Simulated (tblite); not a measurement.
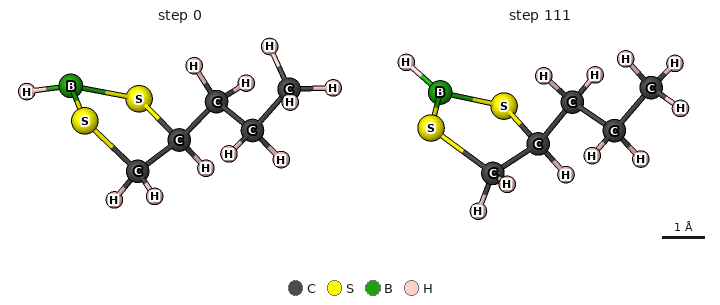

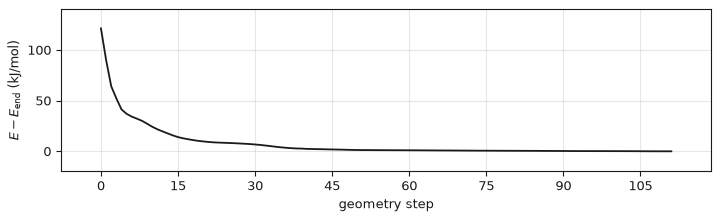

First and last geometry of a relaxation of C$_{5}$H$_{11}$BS$_{2}$, with the history of the run. A ball-and-stick model, seen at a tilt.

Computed with GFN2-xTB geometry optimisation, gas phase in tblite 0.8.0. 

> What do the curves and the structures tell?

It converged. The energy falls by 121.3 kJ/mol in 111 geometry steps. The largest move after the best rigid fit is that of an H atom, 0.86 Å. By element the largest moves are H 0.86 Å, S 0.49 Å, B 0.34 Å, C 0.15 Å. Among the contacts that change: B–S 1.896 → 1.773 Å, C–C 1.483 → 1.527 Å, B–H 1.191 → 1.162 Å, C–H 1.120 → 1.091 Å. Bond angles that change, for instance: S–B–S 101.8° → 115.7°, C–S–B 102.1° → 96.1°, S–C–H 113.3° → 107.4°. Among other motions, torsion angles change about C–C by about 40°, C–S by about 20°.

Run time: the GFN2-xTB geometry optimisation behind this (19 atoms in its input) needed 1.5 s (wall time) on one thread of Arm Neoverse N1, with a peak memory of 0.18 GiB. The host was shared with other jobs.
